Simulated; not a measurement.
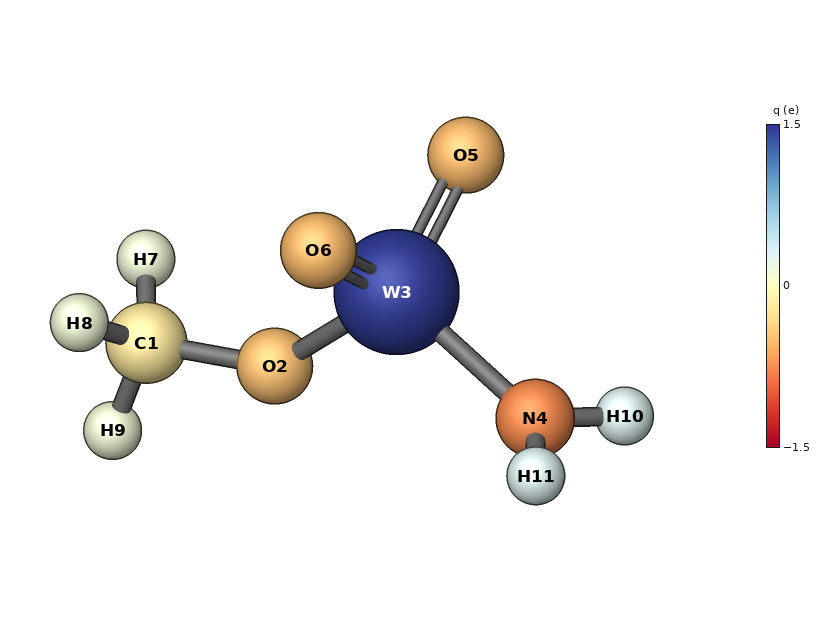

Atoms are coloured by their Mulliken charges. The species is neutral and a spin singlet. The geometry was computed by an optimisation with PBE0-D4/def2-TZVP. Level of theory: RKS PBE0-D4/def2-TZVP, core potentials on W.

> Which atom carries the highest charge (most positive or least negative)?

W3 (1.45 e).

> And the lowest?

N4 (−0.74 e).

Give the Mulliken charges atom by atom.

```tsv
atom	value (e)
C1	−0.19
O2	−0.47
W3	1.45
N4	−0.74
O5	−0.50
O6	−0.50
H7	0.14
H8	0.14
H9	0.14
H10	0.27
H11	0.27
```

Mulliken values depend strongly on the basis set and can even reverse the polarity of a bond.

Timing: a run of the PBE0-D4/def2-TZVP vibrational analysis behind this (11 atoms in its input) took 2.1 min (wall time) on 4 threads of Intel Xeon 6975P-C. The host was shared, so the time is rough. The program was a development build.
